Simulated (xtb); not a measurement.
# doublet C3H7FSeSi+ at 3 levels

Aim: a comparison of 3 runs (GFN2-xTB, GFN0-xTB, GFN1-xTB) of doublet C3H7FSeSi+. 

Program for the calculation: xtb 6.7.1.

16 further runs of the same task are left out: 16 set aside as unsound or not needed.

**1. The structure to begin with**

C3H7FSeSi+: 13 atoms, total charge +1, spin state doublet. As SMILES of the parent species, `C[C@@H]1C[Se][Si@H]1F`. The shape comes from GFN2-xTB, which is rough for such elements, and wasn't checked as a minimum. That shape belongs to the parent species and isn't relaxed for this state.

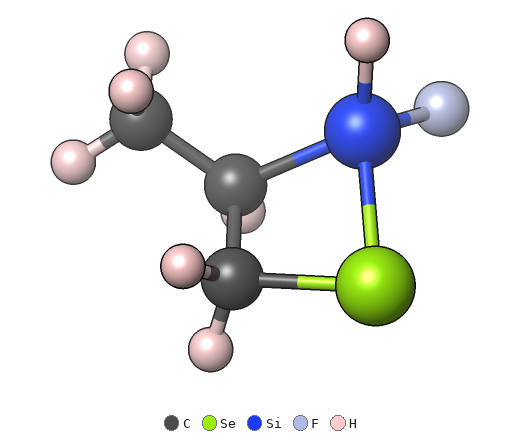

Viewed from a chosen angle; carbon dark grey, selenium green, silicon blue, fluorine light blue, hydrogen pink.

**2. Energy and forces at GFN2-xTB (run 1)**

File xcontrol:

```
$chrg 1
$spin 1
$end
```

File mol.xyz:

```xyz
13
C3H7FSeSi
C     -0.98914     0.12297     1.19173
C     -0.36301    -0.23508    -0.14679
C      0.85337    -1.16829    -0.01111
Se     2.10851    -0.42987    -1.37860
Si     0.47763     1.14282    -1.16248
F     -0.31792     1.53281    -2.50890
H     -1.34116    -0.77237     1.70289
H     -1.83658     0.78961     1.04747
H     -0.26662     0.62130     1.83506
H     -1.12162    -0.72698    -0.76388
H      0.64897    -2.21971    -0.20563
H      1.33191    -1.07684     0.96348
H      0.81566     2.41964    -0.56325
```

Started as:

```sh
$ xtb --json --gfn 2 --grad --input xcontrol -P 1 -- mol.xyz > xtb.out 2> xtb.err
```

What it wrote:

```text
* xtb version 6.7.1
[...]
          :  # basis functions                  43          :
[...]
          :  # electrons                        35          :
[...]
          :  Hamiltonian                  GFN2-xTB          :
[...]
          :  net charge                          1          :
          :  unpaired electrons                  1          :
[...]
   *** convergence criteria satisfied after 17 iterations ***
[...]
         ::                     SUMMARY                     ::
         :::::::::::::::::::::::::::::::::::::::::::::::::::::
         :: total energy             -19.219587154653 Eh    ::
         :: gradient norm              0.046243281004 Eh/a0 ::
         :: HOMO-LUMO gap              4.181384500319 eV    ::
         ::.................................................::
         :: SCC energy               -19.389600910708 Eh    ::
         :: -> isotropic ES            0.115646685286 Eh    ::
         :: -> anisotropic ES         -0.004297190240 Eh    ::
         :: -> anisotropic XC          0.005915929340 Eh    ::
         :: -> dispersion             -0.008618500231 Eh    ::
         :: repulsion energy           0.170013756055 Eh    ::
         :: add. restraining           0.000000000000 Eh    ::
         :: total charge               1.000000000001 e     ::
         :::::::::::::::::::::::::::::::::::::::::::::::::::::
[...]
        18        1.0268           -0.5782132             -15.7340 (HOMO)
        19                         -0.4245501             -11.5526 (LUMO)
[...]
     #   Z          covCN         q      C6AA      α(0)
     1   6 C        3.756    -0.131    23.075     6.849
     2   6 C        3.842    -0.100    22.383     6.730
     3   6 C        3.927    -0.097    22.290     6.710
     4  34 Se       1.929     0.262   227.161    26.263
     5  14 Si       3.523     0.601    97.284    19.042
     6   9 F        0.705    -0.193    11.177     3.948
     7   1 H        0.925     0.103     1.761     2.075
     8   1 H        0.925     0.082     1.962     2.190
     9   1 H        0.925     0.071     2.075     2.252
    10   1 H        0.924     0.107     1.720     2.051
    11   1 H        0.925     0.127     1.559     1.953
    12   1 H        0.925     0.118     1.628     1.995
    13   1 H        0.922     0.052     2.300     2.372
[...]
          | TOTAL ENERGY              -19.219587154653 Eh   |
          | GRADIENT NORM               0.046243281004 Eh/α |
          | HOMO-LUMO GAP               4.181384500319 eV   |
           -------------------------------------------------
[...]
```

Standard error:

```text
normal termination of xtb
```

Run time: 0.033 s. Hardware: 1 thread of Intel Xeon Platinum 8488C (Sapphire Rapids), shared host.

**3. Energy and forces at GFN0-xTB (run 2)**

File geom.xyz:

```xyz
13

C     -0.98914     0.12297     1.19173
C     -0.36301    -0.23508    -0.14679
C      0.85337    -1.16829    -0.01111
Se     2.10851    -0.42987    -1.37860
Si     0.47763     1.14282    -1.16248
F     -0.31792     1.53281    -2.50890
H     -1.34116    -0.77237     1.70289
H     -1.83658     0.78961     1.04747
H     -0.26662     0.62130     1.83506
H     -1.12162    -0.72698    -0.76388
H      0.64897    -2.21971    -0.20563
H      1.33191    -1.07684     0.96348
H      0.81566     2.41964    -0.56325
```

Started as:

```sh
$ xtb --gfn 0 --chrg 1 -u 1 --json --grad -- geom.xyz > run.log
```

What it wrote:

```text
* xtb version 6.7.1
[...]
          :  # basis functions                  50          :
[...]
          :  # electrons                        35          :
[...]
 Zeroth order Hamiltonian       ...        0 min,  0.000 sec (  9.279%)
[...]
         ::                     SUMMARY                     ::
         :::::::::::::::::::::::::::::::::::::::::::::::::::::
         :: total energy             -17.438627658013 Eh    ::
         :: gradient norm              0.034745362501 Eh/a0 ::
         :: HOMO-LUMO gap              3.972855518391 eV    ::
         ::.................................................::
         :: H0 energy                -18.913330423490 Eh    ::
         :: repulsion energy           0.198670926170 Eh    ::
         :: electrostat energy         1.279770206583 Eh    ::
         :: -> Gsolv                   0.000000000000 Eh    ::
         ::    -> Gsasa                0.000000000000 Eh    ::
         ::    -> Gshift               0.000000000000 Eh    ::
         :: dispersion energy         -0.003738367277 Eh    ::
         :: short-range corr.         -0.000000000000 Eh    ::
         :: add. restraining           0.000000000000 Eh    ::
         :: total charge               1.000000000000 e     ::
         :::::::::::::::::::::::::::::::::::::::::::::::::::::
[...]
        18        1.0760           -0.4114295             -11.1956 (HOMO)
        19                         -0.2654297              -7.2227 (LUMO)
[...]
     #   Z          covCN         q      C6AA      α(0)
     1   6 C        3.756    -0.400    32.736     8.256
     2   6 C        3.842    -0.182    26.874     7.465
     3   6 C        3.927    -0.117    25.390     7.250
     4  34 Se       1.929    -0.024   228.522    26.412
     5  14 Si       3.523     0.616   135.588    21.694
     6   9 F        0.705    -0.212    11.417     3.893
     7   1 H        0.925     0.243     0.906     1.488
     8   1 H        0.925     0.240     0.916     1.497
     9   1 H        0.925     0.220     1.003     1.566
    10   1 H        0.924     0.203     1.084     1.628
    11   1 H        0.925     0.198     1.108     1.646
    12   1 H        0.925     0.178     1.214     1.723
    13   1 H        0.922     0.037     2.494     2.470
[...]
          | TOTAL ENERGY              -17.438627658013 Eh   |
          | GRADIENT NORM               0.034745362501 Eh/α |
          | HOMO-LUMO GAP               3.972855518391 eV   |
           -------------------------------------------------
[...]
```

Standard error:

```text
normal termination of xtb
```

Wall time 0.03 s (1 thread of Intel Xeon Platinum 8488C (Sapphire Rapids), shared host).

**4. Energy and forces at GFN1-xTB (run 3)**

File .CHRG:

```
1
```

File .UHF:

```
1
```

File struc.tmol:

```
$coord
     -1.869203698912      0.232379621545      2.252043314500  c
     -0.685989480500     -0.444236817377     -0.277392897834  c
      1.612635582972     -2.207748134139     -0.020994857245  c
      3.984506431035     -0.812336569193     -2.605176435409  se
      0.902589888905      2.159616809745     -2.196768825355  si
     -0.600781729541      2.896591101088     -4.741133874074  f
     -2.534425089303     -1.459567766877      3.217995720364  h
     -3.470633205965      1.492146645266      1.979431423762  h
     -0.503838779348      1.174086841230      3.467760822256  h
     -2.119554615903     -1.373793098080     -1.443523992079  h
      1.226375563098     -4.194643976093     -0.388584383007  h
      2.516945122650     -2.034932680042      1.820713326554  h
      1.541374010812      4.572456920189     -1.064388239695  h
$end
```

Started as:

```sh
$ xtb struc.tmol --gfn 1 --json --grad > out.txt
```

What it wrote:

```text
* xtb version 6.7.1
[...]
          :  # basis functions                  50          :
[...]
          :  # electrons                        35          :
[...]
          :  Hamiltonian                  GFN1-xTB          :
[...]
          :  net charge                          1          :
          :  unpaired electrons                  1          :
[...]
   *** convergence criteria satisfied after 14 iterations ***
[...]
         ::                     SUMMARY                     ::
         :::::::::::::::::::::::::::::::::::::::::::::::::::::
         :: total energy             -20.060182177617 Eh    ::
         :: gradient norm              0.064295451414 Eh/a0 ::
         :: HOMO-LUMO gap              4.687790875828 eV    ::
         ::.................................................::
         :: SCC energy               -20.220840921970 Eh    ::
         :: -> electrostatic           0.103698048087 Eh    ::
         :: repulsion energy           0.166332140127 Eh    ::
         :: dispersion energy         -0.005673395774 Eh    ::
         :: halogen bond corr.         0.000000000000 Eh    ::
         :: add. restraining           0.000000000000 Eh    ::
         :: total charge               1.000000000047 e     ::
         :::::::::::::::::::::::::::::::::::::::::::::::::::::
[...]
        18        1.0068           -0.6083403             -16.5538 (HOMO)
        19                         -0.4360672             -11.8660 (LUMO)
[...]
     #   Z sym  total        # sym  WBO       # sym  WBO       # sym  WBO
 ---------------------------------------------------------------------------
     1   6 c    3.984 --     2 c    1.002     8 h    0.975     9 h    0.971
                             7 h    0.931
     2   6 c    3.916 --     3 c    1.022     1 c    1.002    10 h    0.908
                             5 si   0.763     4 se   0.154
     3   6 c    3.963 --     2 c    1.022    12 h    0.981    11 h    0.951
                             4 se   0.884
     4  34 se   2.357 --     5 si   1.123     3 c    0.884     2 c    0.154
     5  14 si   4.326 --     6 f    1.348     4 se   1.123    13 h    0.875
                             2 c    0.763
     6   9 f    1.416 --     5 si   1.348
     7   1 h    0.991 --     1 c    0.931
     8   1 h    0.995 --     1 c    0.975
     9   1 h    0.997 --     1 c    0.971
[...]
          | TOTAL ENERGY              -20.060182177617 Eh   |
          | GRADIENT NORM               0.064295451414 Eh/α |
          | HOMO-LUMO GAP               4.687790875828 eV   |
           -------------------------------------------------
[...]
```

Standard error:

```text
normal termination of xtb
```

Run time: 0.037 s. Hardware: 1 thread of Intel Xeon Platinum 8488C (Sapphire Rapids), shared host.

**5. Overview of the runs**

```
run     level  energy (Eh)  HOMO energy (eV)  LUMO energy (eV)  dispersion energy (kJ/mol)  wall time
  1  GFN2-xTB   -19.219587            -15.73            -11.55                      -22.63    0.033 s
  2  GFN0-xTB   -17.438628            -11.20             -7.22                       -9.82     0.03 s
  3  GFN1-xTB   -20.060182            -16.55            -11.87                      -14.90    0.037 s
```

**6. What came out**

| quantity | value |
| --- | --- |
| run 3: total energy | -20.06018 Eh |
| run 3: HOMO energy (partly filled) | -16.55 eV |
| run 3: LUMO energy | -11.87 eV |
| run 3: dispersion energy | -14.90 kJ/mol |
| run 3: largest force on an atom | 2.063 eV/Å |

**Reading.** Force-field and semi-empirical energies have zeros of their own, so their totals don't compare. All runs together took 0.1 s, the longest 0.037 s.
